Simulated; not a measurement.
**LaTiO$_{3}$: single-point calculation**

The run: single-point calculation of LaTiO$_{3}$ (5 atoms in the cell). Method and program: DFT PBE+U, scalar-relativistic, plane waves, PAW, Ueff = 4 eV on Ti d, spin-polarised.

The structure was built on a prototype by a generator; it need not be a known phase. Figures and captions count atoms from 1; the log counts them from 0 in places.

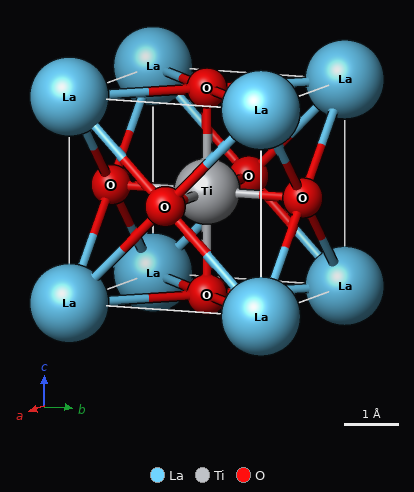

**Figure 1.** The input geometry (ball-and-stick view of the cell of the calculation, seen slightly off an axis). An atom can appear more than once, as a periodic image.

### Input file
```yaml
crystal:
  lattice:
    - [3.93302797, 0.0, 0.0]
    - [0.0, 3.93302797, 0.0]
    - [0.0, 0.0, 3.93302797]
  atoms:
    - { symbol: La, position: [0.0, 0.0, 0.0] }
    - { symbol: Ti, position: [0.5, 0.5, 0.5], spin: 1.0 }
    - { symbol: O, position: [0.0, 0.5, 0.5] }
    - { symbol: O, position: [0.5, 0.5, 0.0] }
    - { symbol: O, position: [0.5, 0.0, 0.5] }
basis:
  ecutwfc: 420
kpoints:
  mp_grid: { grid: [4, 4, 4] }
hamiltonian:
  xc: pbe
  hubbard: { sites: [{ species: Ti, l: d, u_eff: 4.0 }] }
scf:
  occupations: { method: gaussian, width: 0.1 }
  lower_state_search: "off"
output:
  forces: true
  stress: true
  eigenvalues: true
  populations: true
magnetization:
  spin_polarized: true
```

Launched with:
```bash
dft run input.yaml --threads 8 --pin off --max-ram 14336MiB --backend cpu --events-out ev --progress --plain --runs-dir out
```

### Log
```
La: projections on atomic orbitals take those of the free atom [Kr 4d10] 4f0 5s2 5p6 5d1 6s2, of charge +0.00 (hamiltonian.pseudopotentials.projection_atoms); the dataset's partial waves leave at most 1.9e-5 of an orbital's norm unspanned inside its sphere
Ti: projections on atomic orbitals take those of the free atom [Ne] 3s2 3p6 3d2 4s2, of charge +0.00 (hamiltonian.pseudopotentials.projection_atoms); the dataset's partial waves leave at most 4.1e-7 of an orbital's norm unspanned inside its sphere
O: projections on atomic orbitals take those of the free atom [He] 2s2 2p4, of charge +0.00 (hamiltonian.pseudopotentials.projection_atoms); the dataset's partial waves leave at most 1.9e-8 of an orbital's norm unspanned inside its sphere
Engine: dft, aarch64-unknown-linux-gnu
Pseudopotentials: kind: paw
Pseudopotential: La, paw, valence charge 11, recommended cutoff 420 eV (normal), La.paw
Pseudopotential: Ti, paw, valence charge 12, recommended cutoff 420 eV (normal), Ti.paw
Pseudopotential: O, paw, valence charge 6, recommended cutoff 420 eV (normal), O.paw
Functional definition: PBE
  parameter kappa = 0.804
  parameter beta = 0.06672455060314922
  exchange = pbe_x(kappa = kappa, mu = beta*pi^2/3)
  correlation = pbe_c(beta = beta)
Crystal: 5 atoms, lattice volume = 60.839 Å³
Basis set: ecut = 420 eV, 1213 PW (Γ), exchange–correlation on 54×54×54 points (8 copies of the dense FFT grid, shifted against one another)
Bands: 26, of which v1, the nominal top of the filled ones, is band 21 counted from 1 (20 counted from 0)
Symmetry: 48 space group operations
Space group: Pm-3m (ITA 221), of the structure as read, at distance tolerance 3.9e-5 Å
Magnetic group: BNS 221.92 (UNI 1594), of the structure as read, at distance tolerance 3.9e-5 Å
k-points: 10 of 64
Non-local potential: La, projectors of the file, l = 0: 3, l = 1: 2, l = 2: 2, l = 3: 3
Non-local potential: Ti, projectors of the file, l = 0: 3, l = 1: 2, l = 2: 3, l = 3: 1
Non-local potential: O, projectors of the file, l = 0: 2, l = 1: 2, l = 2: 1
PAW form: soft (Blöchl's): semilocal exchange-correlation on the pseudo side does not see the compensation charge
PAW one-centre angular grid: La, 590 points (default); XC on 64 Gauss nodes
PAW one-centre angular grid: Ti, 590 points (default); XC on 64 Gauss nodes
PAW one-centre angular grid: O, 110 points (default); XC on 64 Gauss nodes
Initial density: superposition of atomic densities (chi_scale 0.1, normalization cell, long waves kept (reshape's long-wave potential 0.00 eV rms))
Starting moments: Σ|m| = 1 μB on 1 of 5 sites
Initial wavefunctions: pseudopotential atomic-orbital guess
Functional: x = pbe(κ = 0.804, μ = 0.2195149727645171), c = pbe(β = 0.06672455060314922)
SCF iter   1: F=—  HF=-10456.987221 eV  |F-HF|=—  |Δ(HF+E_count)|=         —  Δρ=6.61e-2 (↑6.61e-2 ↓3.40e-2)  dr2=6.69e0  dr2_m=4.69e-1  M=0.451 μB ∫|m|=0.711 μB  β_m=0.30  ethr=3.10e-3  ⟨swp⟩=4.2  Hψ=1976  notcnv=0
preconditioner: auto → Kerker (q_TF=auto, 2.555 Å⁻¹)  [metal: Δε(μ)=0.049 eV  Ē_g=10.712 eV  σ=0.100 eV  W_gap=0.27  n_scr=18 (ndim 8)  ℏωp=26.5 eV  f_vac=0.000  D(μ)=13.86/eV (n_scr^D=256)]
spin=Collinear: Kerker preconditioning applied to the charge; magnetization (m = ρ↑ − ρ↓) channel mixes plain (no charge-response kernel on spin).
SCF iter   2: F=—  HF=-10456.589562 eV  |F-HF|=—  |Δ(HF+E_count)|=   3.98e-1  Δρ=2.00e-2 (↑1.50e-2 ↓2.00e-2)  dr2=3.59e-1  dr2_m=3.08e-2  M=0.774 μB ∫|m|=0.925 μB  β_m=0.30  ethr=3.10e-3  ⟨swp⟩=3.1  Hψ=1147  notcnv=0
SCF iter   3: F=—  HF=-10456.677632 eV  |F-HF|=—  |Δ(HF+E_count)|=   8.81e-2  Δρ=1.45e-2 (↑1.15e-2 ↓1.45e-2)  dr2=1.98e-1  dr2_m=1.59e-2  M=0.850 μB ∫|m|=0.992 μB  β_m=1.00  ethr=8.76e-4  ⟨swp⟩=2.7  Hψ=697  notcnv=0  defer=1
SCF iter   4: F=—  HF=-10456.803787 eV  |F-HF|=—  |Δ(HF+E_count)|=   1.26e-1  Δρ=1.10e-2 (↑1.10e-2 ↓3.94e-3)  dr2=1.49e-1  dr2_m=1.07e-2  M=0.930 μB ∫|m|=1.108 μB  β_m=0.30  ethr=4.84e-4  ⟨swp⟩=3.7  Hψ=1217  notcnv=0  defer=6
SCF iter   5: F=—  HF=-10456.798394 eV  |F-HF|=—  |Δ(HF+E_count)|=   5.39e-3  Δρ=3.88e-3 (↑3.88e-3 ↓1.85e-3)  dr2=1.50e-2  dr2_m=2.88e-3  M=0.936 μB ∫|m|=1.106 μB  β_m=1.00  ethr=3.64e-4  ⟨swp⟩=2.9  Hψ=993  notcnv=0  defer=7
SCF iter   6: F=—  HF=-10456.812532 eV  |F-HF|=—  |Δ(HF+E_count)|=   1.41e-2  Δρ=2.60e-3 (↑2.60e-3 ↓1.65e-3)  dr2=1.86e-2  dr2_m=2.76e-4  M=0.938 μB ∫|m|=1.122 μB  β_m=1.00  ethr=3.65e-5  ⟨swp⟩=2.2  Hψ=735  notcnv=0  defer=14
SCF iter   7: F=—  HF=-10456.820459 eV  |F-HF|=—  |Δ(HF+E_count)|=   7.93e-3  Δρ=4.06e-3 (↑4.06e-3 ↓7.94e-4)  dr2=1.31e-2  dr2_m=2.17e-3  M=0.938 μB ∫|m|=1.133 μB  β_m=0.30  ethr=3.65e-5  ⟨swp⟩=2.6  Hψ=1097  notcnv=0  defer=17
SCF iter   8: F=—  HF=-10456.821197 eV  |F-HF|=—  |Δ(HF+E_count)|=   7.38e-4  Δρ=6.09e-4 (↑6.09e-4 ↓5.00e-4)  dr2=1.17e-3  dr2_m=2.22e-5  M=0.938 μB ∫|m|=1.131 μB  β_m=1.00  ethr=3.20e-5  ⟨swp⟩=2.5  Hψ=857  notcnv=0  defer=17
SCF iter   9: F=—  HF=-10456.823591 eV  |F-HF|=—  |Δ(HF+E_count)|=   2.39e-3  Δρ=1.02e-3 (↑1.02e-3 ↓5.10e-4)  dr2=2.58e-3  dr2_m=3.93e-5  M=0.939 μB ∫|m|=1.134 μB  β_m=1.00  ethr=2.84e-6  ⟨swp⟩=1.9  Hψ=592  notcnv=0  defer=17
SCF iter  10: F=—  HF=-10456.824293 eV  |F-HF|=—  |Δ(HF+E_count)|=   7.02e-4  Δρ=5.23e-4 (↑5.23e-4 ↓3.11e-4)  dr2=5.14e-5  dr2_m=8.99e-5  M=0.938 μB ∫|m|=1.136 μB  β_m=0.30  ethr=2.84e-6  ⟨swp⟩=2.0  Hψ=944  notcnv=0  defer=17
SCF iter  11: F=—  HF=-10456.824823 eV  |F-HF|=—  |Δ(HF+E_count)|=   5.31e-4  Δρ=2.66e-4 (↑1.04e-4 ↓2.66e-4)  dr2=8.58e-5  dr2_m=1.13e-5  M=0.938 μB ∫|m|=1.136 μB  β_m=0.30  ethr=1.25e-7  ⟨swp⟩=2.4  Hψ=897  notcnv=0  defer=16
SCF iter  12: F=—  HF=-10456.825132 eV  |F-HF|=—  |Δ(HF+E_count)|=   3.08e-4  Δρ=3.41e-4 (↑3.41e-4 ↓1.43e-4)  dr2=6.55e-5  dr2_m=2.88e-5  M=0.938 μB ∫|m|=1.137 μB  β_m=0.30  ethr=1.25e-7  ⟨swp⟩=2.2  Hψ=869  notcnv=0  defer=16
SCF iter  13: F=—  HF=-10456.825291 eV  |F-HF|=—  |Δ(HF+E_count)|=   1.60e-4  Δρ=1.73e-4 (↑1.73e-4 ↓1.39e-4)  dr2=8.65e-5  dr2_m=3.35e-6  M=0.939 μB ∫|m|=1.137 μB  β_m=1.00  ethr=1.25e-7  ⟨swp⟩=2.6  Hψ=924  notcnv=0  defer=16
SCF iter  14: F=—  HF=-10456.825390 eV  |F-HF|=—  |Δ(HF+E_count)|=   9.86e-5  Δρ=1.59e-4 (↑1.59e-4 ↓1.13e-4)  dr2=8.10e-5  dr2_m=6.61e-7  M=0.939 μB ∫|m|=1.138 μB  β_m=1.00  ethr=1.25e-7  ⟨swp⟩=1.9  Hψ=608  notcnv=0  defer=16
SCF iter  15: F=—  HF=-10456.825431 eV  |F-HF|=—  |Δ(HF+E_count)|=   4.15e-5  Δρ=9.18e-5 (↑9.18e-5 ↓5.38e-5)  dr2=1.57e-6  dr2_m=2.88e-6  M=0.939 μB ∫|m|=1.138 μB  β_m=0.30  ethr=1.25e-7  ⟨swp⟩=2.5  Hψ=867  notcnv=0  defer=16
SCF iter  16: F=—  HF=-10456.825458 eV  |F-HF|=—  |Δ(HF+E_count)|=   2.65e-5  Δρ=4.46e-5 (↑4.46e-5 ↓3.44e-5)  dr2=1.00e-7  dr2_m=8.23e-7  M=0.939 μB ∫|m|=1.138 μB  β_m=0.30  ethr=3.82e-9  ⟨swp⟩=2.1  Hψ=746  notcnv=0  defer=16
Mixer restart at iter 16: flushing history
spin-set hold released at iteration 16 (site moments' squared step at or under half its running peak, from the soft ceiling on): the magnetisation degrees of freedom join the quasi-Newton model from the next iteration; the mixer history was flushed
SCF iter  17: F=—  HF=-10456.825473 eV  |F-HF|=—  |Δ(HF+E_count)|=   1.54e-5  Δρ=2.73e-5 (↑2.73e-5 ↓2.73e-5)  dr2=1.41e-6  dr2_m=2.20e-7  M=0.939 μB ∫|m|=1.138 μB  β_m=0.65  ethr=2.44e-10  ⟨swp⟩=7.7  Hψ=2402  notcnv=0
SCF iter  18: F=—  HF=-10456.825492 eV  |F-HF|=—  |Δ(HF+E_count)|=   1.85e-5  Δρ=2.49e-5 (↑2.49e-5 ↓1.32e-5)  dr2=5.71e-7  dr2_m=1.17e-7  M=0.939 μB ∫|m|=1.139 μB  β_m=0.75  ethr=2.45e-10  ⟨swp⟩=3.1  Hψ=1109  notcnv=0
SCF iter  19: F=—  HF=-10456.825493 eV  |F-HF|=—  |Δ(HF+E_count)|=   9.86e-7  Δρ=1.11e-5 (↑1.11e-5 ↓4.87e-6)  dr2=1.81e-7  dr2_m=1.61e-8  M=0.939 μB ∫|m|=1.139 μB  β_m=0.87  ethr=2.45e-10  ⟨swp⟩=2.6  Hψ=974  notcnv=0
iter 20 did not close the SCF: its close was put off for a magnetic moment that had not settled (scf_convergence_deferred on its scf_iter line)
SCF iter  20: F=-10456.825493 eV  HF=-10456.825493 eV  |F-HF|=5.52e-8  |Δ(HF+E_count)|=   2.57e-9  Δρ=6.47e-6 (↑6.47e-6 ↓5.30e-6)  dr2=6.76e-8  dr2_m=2.15e-9  M=0.939 μB ∫|m|=1.139 μB  β_m=0.78  ethr=2.44e-10  ⟨swp⟩=5.7  Hψ=2110  notcnv=0
SCF iter  21: F=-10456.825493 eV  HF=-10456.825493 eV  |F-HF|=3.40e-10  |Δ(HF+E_count)|=   1.29e-8  Δρ=2.05e-6 (↑2.05e-6 ↓1.13e-6)  dr2=2.72e-9  dr2_m=5.54e-10  M=0.939 μB ∫|m|=1.139 μB  ethr=1.65e-10  ⟨swp⟩=2.1  Hψ=1719  notcnv=0
SCF 1 converged in 21 iterations: F = -10456.825493 eV  dr2 = 2.72e-9
  greatest PAW one-centre occupation: 0.999 electrons in one spin orbital (limit 2), on the Ti atom at site 1 (counted from 0), in its partial waves of l = 0
```

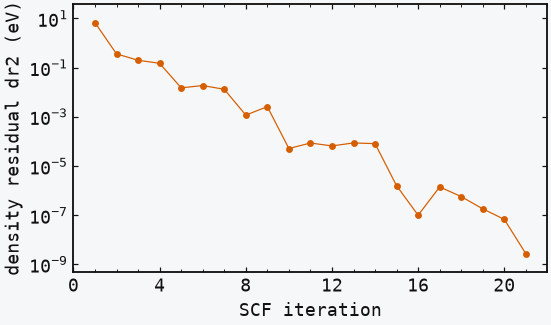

**Figure 2.** Convergence of the self-consistent field: density residual dr2 against the SCF iteration. The residual falls unevenly and jumps up by a factor of two or more 2 times on the way down.

```
SCF converged after 21 iterations
Magnetization: 0.9387 μB (20.9694 up, 20.0306 down)
Absolute magnetization: 1.1386 μB (∫|ρ↑−ρ↓|, with the PAW one-centre terms)
Spin contamination: 0.0154 ħ² per cell (⟨S²⟩ above its minimum at these occupations)
Per-site moments (μB) at R_I (Å): [(0.12501798765712463, 1.1471916836256366), (0.5402782642686507, 0.8111870188125), (-0.030153632850602907, 0.8111870188125), (-0.030153632850602928, 0.8111870188125), (-0.030153632850602744, 0.8111870188125)]
Free energy (F): -10456.825493 eV
Harris-Foulkes:  -10456.825493 eV  (|F-HF|=3.40e-10)
Internal energy: -10456.810895 eV  (E = F + TS)
E sigma→0 (E₀):  -10456.818194 eV
Entropy (-TS):   -0.014598 eV (-2.920 meV/atom)
Fermi energy:    15.354723 eV
--- Per-component energies (eV) ---
  E_band       = -96.612236
  E_kinetic    = 994.862992
  E_local      = -2054.356789  (includes V_loc(G=0)·N_el)
  E_nonlocal   = 247.343884
  E_hartree    = 805.941821
  E_xc         = -461.409527
  E_vxc        = -556.470800  (∫ρ·V_xc dr)
  E_hubbard    = 3.406733  (on-site DFT+U / exact-exchange correction)
  E_vhub       = 2.043287  (the Hubbard potential's part of the band-sum identity)
  E_paw        = -6939.214240  (= ΣΔE_a)
  E_vpaw       = -341.927417  (= ΣTr[D̂ρ^β])
  E_aug_tail   = 0.007479  (compensation charges beyond the density's cutoff)
  E_ewald      = -3053.393250
  E_smearing   = -0.014598  (= −TS)
  E_closure    = -0.000000  (closes the sum)
  Σ components = -10456.825493   (vs F -10456.825493, Δ=0.00e0)
--- Forces (eV/Å), atoms counted from 1 ---
  atom   1  La    -0.00000000     0.00000000     0.00000000
  atom   2  Ti     0.00000000    -0.00000000     0.00000000
  atom   3  O      0.00000000    -0.00000000     0.00000000
  atom   4  O      0.00000000    -0.00000000    -0.00000000
  atom   5  O      0.00000000    -0.00000000    -0.00000000
  max |Σ_I F_I| component: 1.37e-28 eV/Å
--- Stress (GPa, compression-positive) ---
        6.631086       0.000000       0.000000
       -0.000000       6.631086       0.000000
        0.000000       0.000000       6.631086
  P = ⅓ Tr σ = 6.6311 GPa (66.311 kbar)
--- Band table (eV; the first three rows and the last of 20) ---
  k-point 0 ↑: bands = ["-43.8610", "-20.1785", "-20.1785", "-20.1785", "-18.7052", "-5.3819", "-4.3589", "-4.3589", "-2.2968", "-2.2968", "-2.2968", "9.2037", "9.2037", "9.2037", "10.3984", "10.3984", "10.3984", "11.6472", "11.6472", "11.6472", "14.1881", "14.1881", "14.1881", "15.1416", "15.1416", "16.2718"]
  k-point 1 ↑: bands = ["-43.8601", "-20.2224", "-20.1768", "-20.1768", "-18.6676", "-5.5762", "-4.3507", "-4.3339", "-2.2514", "-2.2514", "-1.8441", "8.6350", "9.0234", "9.0234", "9.8204", "9.9124", "9.9124", "10.3717", "11.3652", "11.3652", "14.2848", "15.2094", "15.2094", "15.7665", "15.9618", "16.3781"]
  k-point 2 ↑: bands = ["-43.8585", "-20.2655", "-20.1752", "-20.1752", "-18.6306", "-5.8355", "-4.3085", "-4.1558", "-2.2051", "-2.2051", "-1.4961", "8.0856", "8.7583", "8.7583", "9.3686", "9.4303", "9.6427", "9.6427", "11.1602", "11.1602", "14.3847", "16.0036", "16.0036", "16.0345", "16.3080", "16.5065"]
  k-point 9 ↓: bands = ["-43.1328", "-19.5291", "-19.5291", "-19.5291", "-18.4847", "-4.2006", "-4.2006", "-4.2006", "-2.6600", "-2.6600", "-2.6600", "7.4036", "8.5394", "8.5394", "8.9974", "8.9974", "8.9974", "11.6043", "11.6043", "11.6043", "16.2396", "16.2396", "16.2396", "16.5323", "16.6833", "16.6833"]
Occupation matrices written to [file]
--- Löwdin populations: 5 sites ---
  site symbol       q [e]    m [muB]
     0     La     10.1089     0.2029
     1     Ti     10.7390     0.8489
     2      O      6.6757    -0.0410
     3      O      6.6757    -0.0410
     4      O      6.6757    -0.0410
  spilling = 0.003049 (of n_electrons = 41.000000)
```

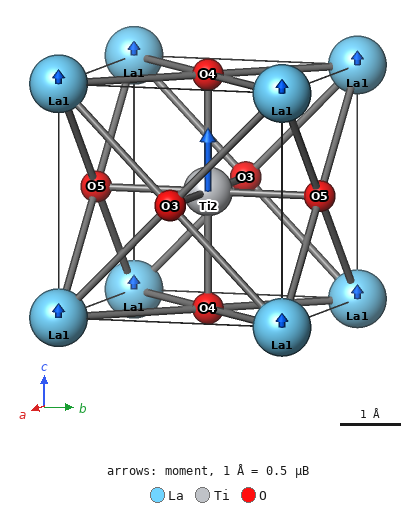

**Figure 3.** Magnetic moments of the sites as blue arrows (ball-and-stick view of the cell of the calculation, seen slightly off an axis; atoms are numbered from 1 in the order of the input); small moments hardly show. The run is collinear, so the axis drawn is arbitrary. Site moments: Ti2 (0.54 μB); La1 (0.13 μB). They are counted near the atoms and needn't add up to the moment of the cell.

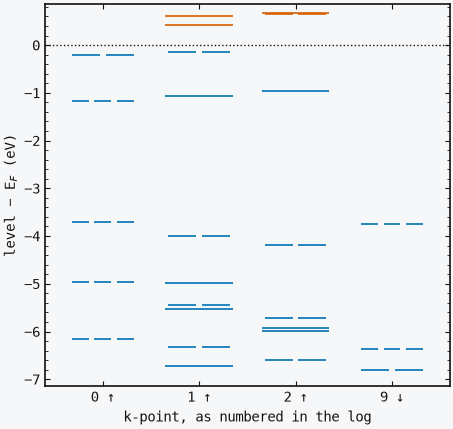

**Figure 4.** Kohn–Sham levels near the Fermi level (dotted) at the few k-points that the log prints; levels within 0.02 eV of each other stand side by side. The system is metallic on the full mesh.

### Key numbers

| quantity | value |
| --- | --- |
| outcome | converged |
| space group (tolerance 0.01 Å) | Pm-3m (221) |
| electrons treated | 41 |
| free energy | −10456.8255 eV |
| Fermi energy | 15.355 eV |
| gap on the k-point mesh | none (metallic) |
| net moment of the cell | 0.94 μB |
| integrated absolute moment | 1.14 μB |
| pressure | 6.63 GPa |
| largest force (length of the vector) | under 0.001 eV/Å |
| hardware | 8 threads of Arm Neoverse V2, 24 GiB of memory available, shared host |
| wall time | 1.4 s (CPU time 8.3 s) |
| peak memory | 0.46 GiB |

### Notes

The electronic state found may not be the lowest one. The cell is under a pressure of 6.6 GPa at this level, so it is not at its equilibrium volume.
